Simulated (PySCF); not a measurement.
# PrCl2 (+2): ligand-field states

Wanted: ligand-field states for PrCl2 (+2).

Computed with PySCF 2.14.0 and routines of our own; the level stands in each step. Atoms count from 0.

## Step 1: The system as given

3 atoms, charge 2, states of the metal's open shell are computed; geometry from: model geometry, bond lengths from ionic radii.

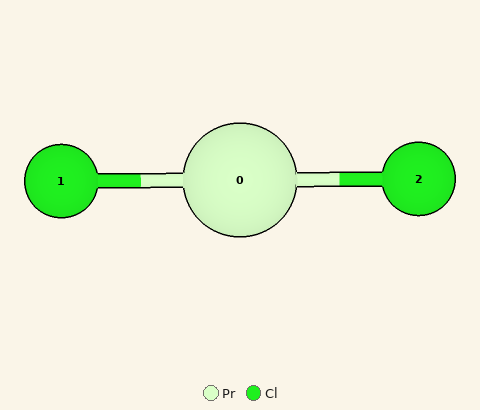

The starting geometry (praseodymium light green, chlorine green); sticks join atoms by distance alone.

## Step 2: Ligand-field states: state-averaged CASSCF

What the job is given:

```
{"job": {"kind": "lf", "basis": {"metal": "x2c-TZVPall", "ligand": "x2c-SVPall"}, "nevpt": true}, "charge": 2, "metal": "Pr", "open_shell": "f1"}
Pr     0.000000     0.000000     0.000000
Cl     0.000000     0.000000     2.320000
Cl     0.000000     0.000000    -2.320000
```

Method: state-averaged CASSCF of the metal f shell, SC-NEVPT2 on the averaged canonical orbitals, state-interaction spin-orbit coupling.

Launch:

```
> OMP_NUM_THREADS=1 python lf_run.py task.json out
```

This one command runs all jobs of the session in turn.

Output:

```text
basis functions 140, electrons 91, active (1e, 7o)
stage 1: DIIS on the effective Fock matrix, level shift 0.30
cycle   1  E = -10153.5488040745  dE = -1.015e+04  max|g| = 1.864e+00
cycle   2  E = -10151.9413477486  dE =  1.607e+00  max|g| = 2.844e+00
cycle   3  E = -10152.6590235356  dE = -7.177e-01  max|g| = 1.691e+00
cycle   4  E = -10153.6903975700  dE = -1.031e+00  max|g| = 1.167e+00
cycle   5  E = -10154.1811204687  dE = -4.907e-01  max|g| = 2.586e-01
cycle   6  E = -10154.0131986234  dE =  1.679e-01  max|g| = 2.802e-01
cycle   7  E = -10153.6270749582  dE =  3.861e-01  max|g| = 1.001e+00
cycle   8  E = -10153.3694013789  dE =  2.577e-01  max|g| = 1.306e+00
cycle   9  E = -10152.7786534064  dE =  5.907e-01  max|g| = 2.105e+00
cycle  10  E = -10152.9473664580  dE = -1.687e-01  max|g| = 1.738e+00
cycle  11  E = -10153.6179288817  dE = -6.706e-01  max|g| = 1.020e+00
cycle  12  E = -10153.9338928360  dE = -3.160e-01  max|g| = 3.655e-01
cycle  13  E = -10154.0147023378  dE = -8.081e-02  max|g| = 2.038e-01
cycle  14  E = -10154.0974360970  dE = -8.273e-02  max|g| = 3.533e-01
cycle  15  E = -10154.1513398659  dE = -5.390e-02  max|g| = 2.392e-01
stage 2: quasi-Newton rotations from the point of smallest gradient
cycle  17  E = -10154.0698459857  dE = -5.514e-02  max|g| = 2.029e-01
cycle  18  E = -10154.1599725688  dE = -9.013e-02  max|g| = 2.031e-01
cycle  20  E = -10154.2261152228  dE = -6.614e-02  max|g| = 1.748e-01
cycle  21  E = -10154.2771436241  dE = -5.103e-02  max|g| = 9.474e-02
cycle  22  E = -10154.2890293206  dE = -1.189e-02  max|g| = 3.555e-02
cycle  23  E = -10154.2905053418  dE = -1.476e-03  max|g| = 4.518e-02
cycle  25  E = -10154.2907111608  dE = -2.058e-04  max|g| = 4.260e-02
cycle  26  E = -10154.2919008835  dE = -1.190e-03  max|g| = 7.034e-03
cycle  27  E = -10154.2919506914  dE = -4.981e-05  max|g| = 2.491e-03
cycle  28  E = -10154.2919657988  dE = -1.511e-05  max|g| = 1.316e-03
cycle  29  E = -10154.2919697072  dE = -3.908e-06  max|g| = 1.160e-03
cycle  30  E = -10154.2919725584  dE = -2.851e-06  max|g| = 5.181e-04
cycle  31  E = -10154.2919729794  dE = -4.210e-07  max|g| = 1.763e-04
cycle  32  E = -10154.2919730303  dE = -5.087e-08  max|g| = 3.630e-05
cycle  33  E = -10154.2919730335  dE = -3.180e-09  max|g| = 2.127e-05
cycle  34  E = -10154.2919730338  dE = -2.965e-10  max|g| = 3.553e-06
converged average energy = -10154.2919730338

 mult deg   label        CASSCF/cm-1   NEVPT2/cm-1
   2   2   2Phiu               0.0           0.0
   2   2   2Deltau           815.4         879.3
   2   2   2Piu             4770.2        5440.4
   2   1   2Sigmau+        10126.6       13649.2

spin-orbit levels / cm-1
      0.00  x2  2Phiu 0.91 2Deltau 0.09
   1347.49  x2  2Deltau 0.95 2Piu 0.05
   2916.13  x2  2Phiu 1.00
   3692.09  x2  2Deltau 0.91 2Phiu 0.09
   6386.54  x2  2Piu 0.97
   7799.10  x2  2Piu 0.95 2Deltau 0.05
  15511.13  x2  2Sigmau+ 0.97
```

Run time: 18 s. Hardware: 1 thread of AMD EPYC 7R43, shared host; peak memory 0.35 GiB.

From this job:

```
             quantity     value
spin-orbit constant ζ  854 cm⁻¹
```

Powder susceptibility:

```
T (K)  χT (cm³ K/mol)  μ(eff)
    2           0.546    2.09
    5           0.547    2.09
   10           0.548    2.09
   20           0.551    2.10
   30           0.554    2.10
   50           0.559    2.12
   75           0.567    2.13
  100           0.574    2.14
  150           0.588    2.17
  200           0.602    2.19
  250           0.615    2.22
  300           0.629    2.24
```

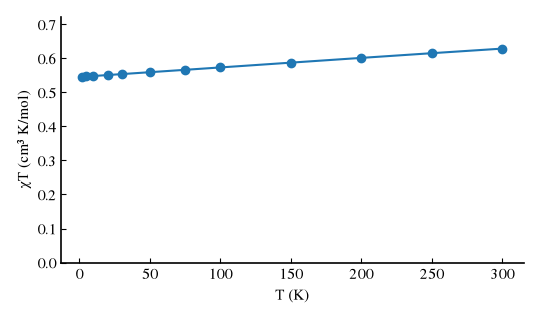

χT against temperature.

## Step 3: Ligand-field states: state-averaged CASSCF (bond angle at 170°)

What the job is given:

```
{"job": {"kind": "lf", "basis": {"metal": "x2c-TZVPall", "ligand": "x2c-SVPall"}, "nevpt": true, "reuse": true}, "charge": 2, "metal": "Pr", "open_shell": "f1"}
Pr     0.000000     0.000000     0.000000
Cl     0.202201     0.000000     2.311172
Cl     0.202201     0.000000    -2.311172
```

With the program's defaults for keys left out, this is: state-averaged CASSCF of the metal f shell, SC-NEVPT2 on the averaged canonical orbitals, state-interaction spin-orbit coupling.

Output:

```text
basis functions 140, electrons 91, active (1e, 7o)
start from the orbitals of the previous structure
stage 1: DIIS on the effective Fock matrix, level shift 0.30
cycle   1  E = -10153.2012098037  dE = -1.015e+04  max|g| = 2.149e+01
cycle   2  E = -10153.9842234127  dE = -7.830e-01  max|g| = 8.340e-01
cycle   3  E = -10154.0803067836  dE = -9.608e-02  max|g| = 3.759e-01
cycle   4  E = -10153.3309680060  dE =  7.493e-01  max|g| = 1.718e+00
cycle   5  E = -10146.0587893457  dE =  7.272e+00  max|g| = 6.269e+00
cycle   6  E = -10132.7073366445  dE =  1.335e+01  max|g| = 8.112e+00
cycle   7  E = -10127.0350126435  dE =  5.672e+00  max|g| = 5.987e+00
cycle   8  E = -10122.7618342946  dE =  4.273e+00  max|g| = 1.118e+01
cycle   9  E = -10118.4587079679  dE =  4.303e+00  max|g| = 9.965e+00
cycle  10  E = -10116.0385847376  dE =  2.420e+00  max|g| = 8.785e+00
cycle  11  E = -10115.3537597691  dE =  6.848e-01  max|g| = 6.697e+00
cycle  12  E = -10115.0520119564  dE =  3.017e-01  max|g| = 6.720e+00
cycle  13  E = -10116.7978226446  dE = -1.746e+00  max|g| = 7.601e+00
cycle  14  E = -10127.8810231559  dE = -1.108e+01  max|g| = 9.285e+00
cycle  15  E = -10145.0731540255  dE = -1.719e+01  max|g| = 2.669e+00
stage 2: quasi-Newton rotations from the point of smallest gradient
cycle  17  E = -10154.1976076595  dE = -1.173e-01  max|g| = 3.407e-01
cycle  18  E = -10154.2673513956  dE = -6.974e-02  max|g| = 1.349e-01
cycle  19  E = -10154.2889750294  dE = -2.162e-02  max|g| = 3.805e-02
cycle  20  E = -10154.2918366065  dE = -2.862e-03  max|g| = 3.105e-02
cycle  21  E = -10154.2928057840  dE = -9.692e-04  max|g| = 1.354e-02
cycle  22  E = -10154.2929903277  dE = -1.845e-04  max|g| = 5.484e-03
cycle  23  E = -10154.2930508236  dE = -6.050e-05  max|g| = 1.513e-03
cycle  24  E = -10154.2930598105  dE = -8.987e-06  max|g| = 8.311e-04
cycle  25  E = -10154.2930604703  dE = -6.597e-07  max|g| = 4.002e-04
cycle  26  E = -10154.2930605488  dE = -7.851e-08  max|g| = 6.495e-05
cycle  27  E = -10154.2930605534  dE = -4.635e-09  max|g| = 2.518e-05
cycle  28  E = -10154.2930605543  dE = -9.095e-10  max|g| = 8.877e-06
converged average energy = -10154.2930605543

 mult deg   label        CASSCF/cm-1   NEVPT2/cm-1
   2   1   2B2                 0.0           0.0
   2   1   2A1                 0.0           0.0
   2   2   2F                839.1         909.3
   2   1   2B2              4659.6        5334.3
   2   1   2A1              4702.8        5389.0
   2   1   2B1              9743.4       13152.7

spin-orbit levels / cm-1
      0.00  x2  2B2 0.46 2A1 0.46 2F 0.09
   1369.97  x2  2F 0.95
   2916.12  x2  2B2 0.50 2A1 0.50
   3719.42  x2  2F 0.91 2A1 0.04 2B2 0.04
   6293.11  x2  2B2 0.50 2A1 0.47
   7725.36  x2  2A1 0.49 2B2 0.46 2F 0.05
  15026.08  x2  2B1 0.97
```

Wall time 11 s (1 thread of AMD EPYC 7R43, shared host); peak memory 0.35 GiB.

Warnings kept with the result: spin Hamiltonian not valid, low-lying orbital states.

From this job:

```
             quantity     value
spin-orbit constant ζ  855 cm⁻¹
```

Powder susceptibility:

```
T (K)  χT (cm³ K/mol)  μ(eff)
    2           0.545    2.09
   20           0.550    2.10
  100           0.573    2.14
  300           0.628    2.24
```

## Step 4: Ligand-field states: state-averaged CASSCF (bond angle at 160°)

What the job is given:

```
{"job": {"kind": "lf", "basis": {"metal": "x2c-TZVPall", "ligand": "x2c-SVPall"}, "nevpt": true, "reuse": true}, "charge": 2, "metal": "Pr", "open_shell": "f1"}
Pr     0.000000     0.000000     0.000000
Cl     0.402864     0.000000     2.284754
Cl     0.402864     0.000000    -2.284754
```

Method: state-averaged CASSCF of the metal f shell, SC-NEVPT2 on the averaged canonical orbitals, state-interaction spin-orbit coupling.

Output:

```text
basis functions 140, electrons 91, active (1e, 7o)
start from the orbitals of the previous structure
stage 1: DIIS on the effective Fock matrix, level shift 0.30
cycle   1  E = -10153.2107746635  dE = -1.015e+04  max|g| = 2.962e+01
cycle   2  E = -10154.0436775536  dE = -8.329e-01  max|g| = 6.813e-01
cycle   3  E = -10154.1018895180  dE = -5.821e-02  max|g| = 2.459e-01
cycle   4  E = -10153.3853909549  dE =  7.165e-01  max|g| = 6.769e-01
cycle   5  E = -10148.9601962650  dE =  4.425e+00  max|g| = 5.063e+00
cycle   6  E = -10137.6616300006  dE =  1.130e+01  max|g| = 8.072e+00
cycle   7  E = -10131.4227727480  dE =  6.239e+00  max|g| = 7.474e+00
cycle   8  E = -10129.1052797178  dE =  2.317e+00  max|g| = 6.501e+00
cycle   9  E = -10128.3203296117  dE =  7.850e-01  max|g| = 5.899e+00
cycle  10  E = -10128.0066793964  dE =  3.137e-01  max|g| = 5.578e+00
cycle  11  E = -10127.8567477672  dE =  1.499e-01  max|g| = 5.408e+00
cycle  12  E = -10127.7120540015  dE =  1.447e-01  max|g| = 5.424e+00
cycle  13  E = -10128.1265633059  dE = -4.145e-01  max|g| = 6.047e+00
cycle  14  E = -10131.2870462514  dE = -3.160e+00  max|g| = 8.249e+00
cycle  15  E = -10136.0788627987  dE = -4.792e+00  max|g| = 6.516e+00
stage 2: quasi-Newton rotations from the point of smallest gradient
cycle  17  E = -10154.2573227277  dE = -1.554e-01  max|g| = 1.920e-01
cycle  18  E = -10154.2867703925  dE = -2.945e-02  max|g| = 9.769e-02
cycle  19  E = -10154.2935986371  dE = -6.828e-03  max|g| = 3.587e-02
cycle  20  E = -10154.2948306954  dE = -1.232e-03  max|g| = 2.922e-02
cycle  21  E = -10154.2958220799  dE = -9.914e-04  max|g| = 8.740e-03
cycle  22  E = -10154.2960139613  dE = -1.919e-04  max|g| = 3.907e-03
cycle  23  E = -10154.2960601698  dE = -4.621e-05  max|g| = 3.236e-03
cycle  24  E = -10154.2960649929  dE = -4.823e-06  max|g| = 8.751e-04
cycle  25  E = -10154.2960656581  dE = -6.652e-07  max|g| = 2.613e-04
cycle  26  E = -10154.2960657447  dE = -8.658e-08  max|g| = 8.078e-05
cycle  27  E = -10154.2960657570  dE = -1.229e-08  max|g| = 2.696e-05
cycle  28  E = -10154.2960657592  dE = -2.196e-09  max|g| = 1.311e-05
cycle  29  E = -10154.2960657594  dE = -2.365e-10  max|g| = 4.296e-06
converged average energy = -10154.2960657594

 mult deg   label        CASSCF/cm-1   NEVPT2/cm-1
   2   1   2B2                 0.0           0.0
   2   1   2A1                 0.0           0.1
   2   2   2F                905.9         996.8
   2   1   2B2              4344.6        5030.3
   2   1   2A1              4526.0        5257.9
   2   1   2B1              8720.5       11806.9

spin-orbit levels / cm-1
      0.00  x2  2B2 0.46 2A1 0.46 2F 0.08
   1434.91  x2  2F 0.95
   2915.41  x2  2B2 0.50 2A1 0.50
   3798.51  x2  2F 0.92 2A1 0.04 2B2 0.04
   6022.65  x2  2B2 0.55 2A1 0.41 2B1 0.04
   7528.48  x2  2A1 0.54 2B2 0.40 2F 0.05
  13717.22  x2  2B1 0.96
```

It took 11 s on 1 thread of AMD EPYC 7R43, shared host; peak memory 0.35 GiB.

Warnings kept with the result: spin Hamiltonian not valid, low-lying orbital states.

In short:

```
             quantity     value
spin-orbit constant ζ  858 cm⁻¹
```

Powder susceptibility:

```
T (K)  χT (cm³ K/mol)  μ(eff)
    2           0.543    2.08
   20           0.548    2.09
  100           0.570    2.13
  300           0.624    2.23
```

(Continued in part 2 of 2.)
